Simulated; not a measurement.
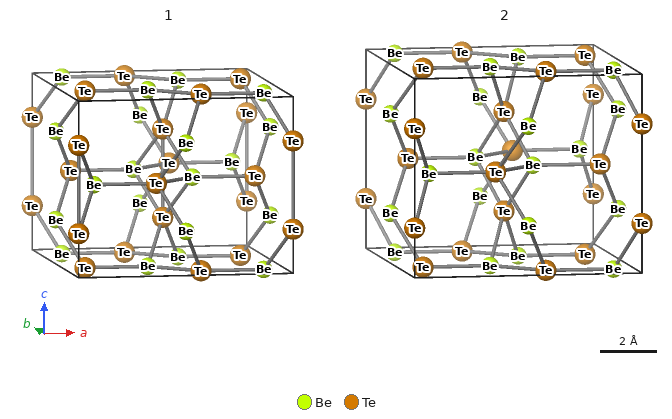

Two geometries of crystalline BeTe (a generated structure, set up in Ibam) (coarse preliminary run), drawn at one scale. One is the start of a relaxation, the other its converged end. Style: ball-and-stick. Shown: the conventional cell (2 times the calculation's cell), from a free direction. Lengths and directions refer to the drawn axes.

Level of theory: DFT PBE, scalar-relativistic, plane waves, PAW. Set-up: plane-wave cutoff 420 eV; k-point mesh 4 × 4 × 4; occupations gaussian; smearing width 0.1 eV; no spin polarisation; cell and atoms relaxed; force threshold 0.04 eV/Å; at most 70 steps.

Question: Which geometry has the lower energy?

Answer: Structure 2 is the relaxed one. The largest moves relative to the cell, 0.099 Å, are those of Be atoms. Largest moves by element: Be 0.099 Å, Te 0.055 Å. The volume changes by +25.4 %, with a 7.847 → 8.319 Å (+6.0 %), b 9.131 → 9.588 Å (+5.0 %), c 6.395 → 7.201 Å (+12.6 %). Among the contacts that change: Te–Te 3.590 → 4.043 Å, Te–Te 3.197 → 3.601 Å, Te–Te 3.269 → 3.508 Å, Be–Te 2.286 → 2.513 Å. Among the angles between lasting bonds that change: Te–Be–Te 88.7° → 95.5°, Be–Te–Be 91.3° → 84.5°, Be–Te–Be 138.2° → 142.6°. The space group stays Ibam (No. 72). After 5 accepted moves (6 points after the start) the energy has fallen by 267 meV per atom. The largest force component goes from 1 to 0.0067 eV/Å. Pressure: 18.76 GPa at the start and 0.10 GPa at the end. At 1 point the geometry stayed and the basis and grid were re-selected for the new cell (energy shift of 1.5 meV per atom at most each time). Cost: 110 s on 1 thread of Arm Neoverse V2, on a shared host, peak memory 0.62 GiB.
